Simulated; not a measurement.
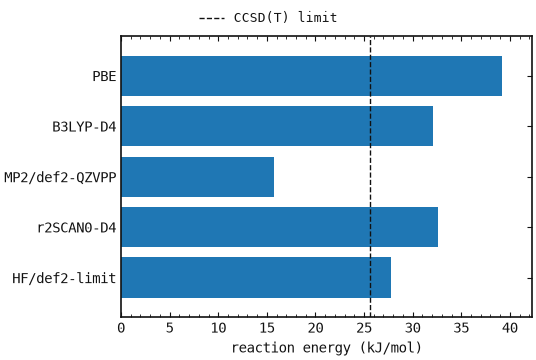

Electronic reaction energy of ZnAlNH₃Cl ([NH2][Zn][AlH][Cl]) + NH₃ (N) → ZnN₂H₄ ([NH2][Zn][NH2]) + AlH₂Cl ([AlH2][Cl]) (SMILES in brackets) at several levels (functionals in def2-TZVPP unless a basis is named), isolated molecules at PBE0-D4 triple-zeta geometries, minima by their frequencies, no zero-point or thermal terms. The line is frozen-core CCSD(T) at the basis limit (MP2 extrapolated from triple and quadruple zeta, plus CCSD(T) less MP2 in a smaller set). Choice of cores on heavy atoms: Zn/Cu 3s3p. No dispersion term is added to PBE. The distance of MP2/def2-QZVPP to the limit includes basis error.

> Which level comes closest to the line (CCSD(T) limit), and which misses most?

Closest HF/def2-limit (27.7 kJ/mol), against 25.6 kJ/mol; farthest PBE (39.2 kJ/mol).

> What range do the values span, the line included?

From 15.7 kJ/mol (MP2/def2-QZVPP) to 39.2 kJ/mol (PBE).

Caveats: no scalar relativity up to krypton; one conformer of each flexible molecule.
